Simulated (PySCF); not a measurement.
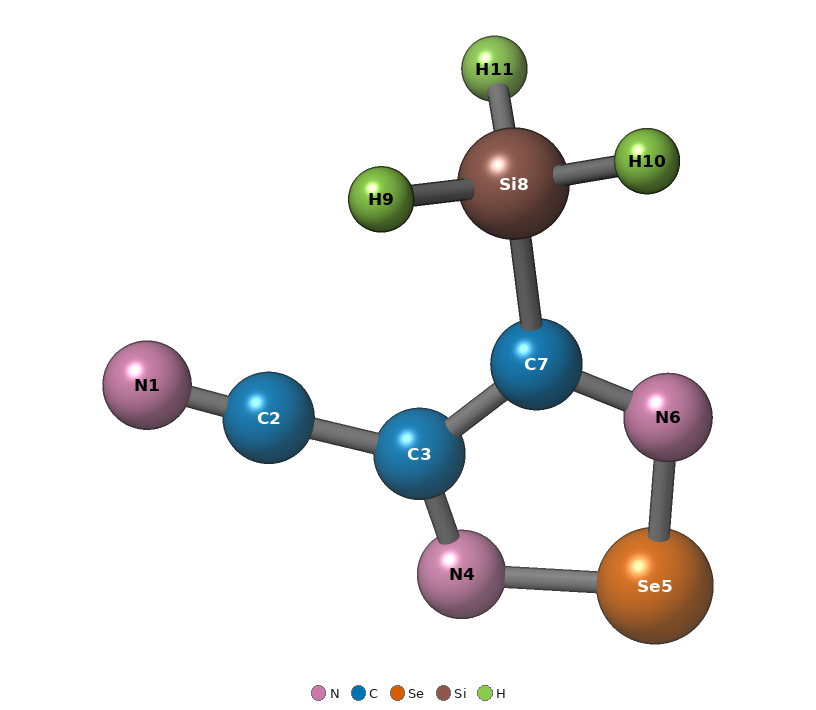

Computed geometry: GFN2-xTB optimisation. No frequency run is at hand to confirm it as a minimum. Electric field gradients from the ground-state density, B3LYP/pcJ-1 (pcSseg-1 on Se) (PySCF 2.14.0), non-relativistic apart from any core potentials.

Give the largest field-gradient component, the quadrupole coupling constant and the asymmetry for 14N at N1 (Q = 20.44 mb), 14N at N4 (Q = 20.44 mb), 14N at N6 (Q = 20.44 mb), 2H at H9 (Q = 2.86 mb), 2H at H10 (Q = 2.86 mb), 2H at H11 (Q = 2.86 mb).

```json
{"atom": "N1", "V_zz (a.u.)": "−1.010", "e²qQ/h (MHz)": "−4.85", "η": "0.05"}
{"atom": "N4", "V_zz (a.u.)": "−1.012", "e²qQ/h (MHz)": "−4.86", "η": "0.08"}
{"atom": "N6", "V_zz (a.u.)": "−1.035", "e²qQ/h (MHz)": "−4.97", "η": "0.02"}
{"atom": "H9", "V_zz (a.u.)": "0.157", "e²qQ/h (MHz)": "0.105", "η": "0.03"}
{"atom": "H10", "V_zz (a.u.)": "0.161", "e²qQ/h (MHz)": "0.109", "η": "0.01"}
{"atom": "H11", "V_zz (a.u.)": "0.158", "e²qQ/h (MHz)": "0.106", "η": "0.02"}
```

The geometry is semi-empirical. Around Se, Si such bond lengths and angles can be off by a tenth of an ångström or more and by several degrees, and values that hang on the shape move with them.

Time and hardware: the PySCF run behind this (11 atoms in its input) took 1.9 min of wall time on one thread of Arm Neoverse V1, with a peak memory of 1.1 GiB. The host was shared, so the time is rough.
